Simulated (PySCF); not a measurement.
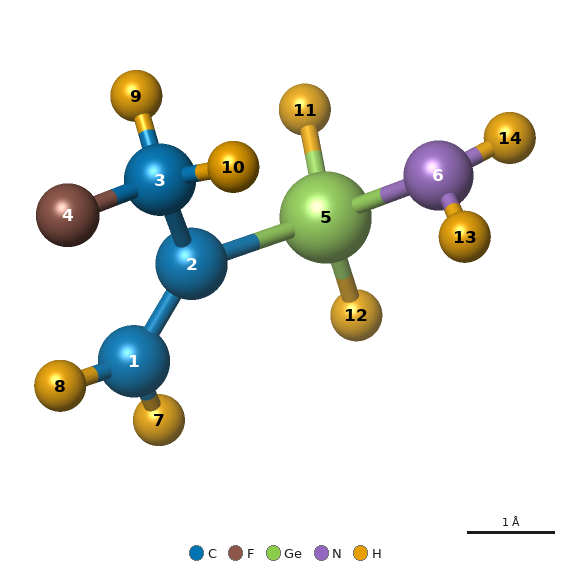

Orthographic view with a scale bar. Geometry: an end point of a reaction path computed with GFN2-xTB.

Give an XYZ file in the frame of the picture: x to the right, y up, z towards the viewer, origin at the mean of the atomic positions.

```xyz
14
C3H8FGeN
C   -1.37  -1.47  -0.21
C   -0.71  -0.34  -0.01
C   -1.07   0.63   1.07
F   -2.14   0.22   1.83
Ge   0.84   0.20  -1.08
N    2.14   0.68   0.09
H   -1.09  -2.14  -1.00
H   -2.23  -1.75   0.39
H   -1.35   1.60   0.63
H   -0.23   0.78   1.75
H    0.60   1.44  -1.88
H    1.19  -0.93  -2.02
H    2.44  -0.03   0.75
H    2.96   1.11  -0.30
```

The PBE0/pcSseg-1 NMR shielding run behind this (14 atoms in its input) took 49 s on one thread (processor not recorded).
